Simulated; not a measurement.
# Layer-resolved density of states of 1T-BiTeBr monolayer

The density of states of 1T-BiTeBr monolayer, projected onto the atoms of each layer (PBE-D3(BJ), 12 × 12 k-points in the plane). Symbols along the top name the layers, the dashed line is the valence edge. The brightest or darkest 1 % of values share one colour.

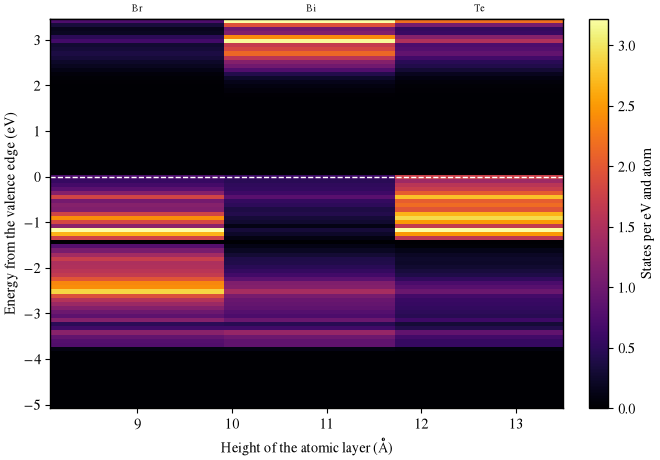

On this mesh of k-points the gap is 1.74 eV, and no layer has states in it. In the top 1 eV of the valence band the Te layer at 12.6 Å has the most states per atom (2.13 per eV), in the lowest 1 eV of the conduction band the Bi layer at 10.8 Å (0.64). Only some of the empty bands were computed, so the map stops below the last of them and may lack states near its top. Spin–orbit coupling is left out. The sheet is a model: the run doesn't tell whether it can be made.

Run time: 16 s on 2 threads of Arm Neoverse V2, shared host (SCF, bands and DOS, PBE-D3(BJ), BiTeBr, 3 atoms, k-mesh 12×12×1, cutoff 420 eV).
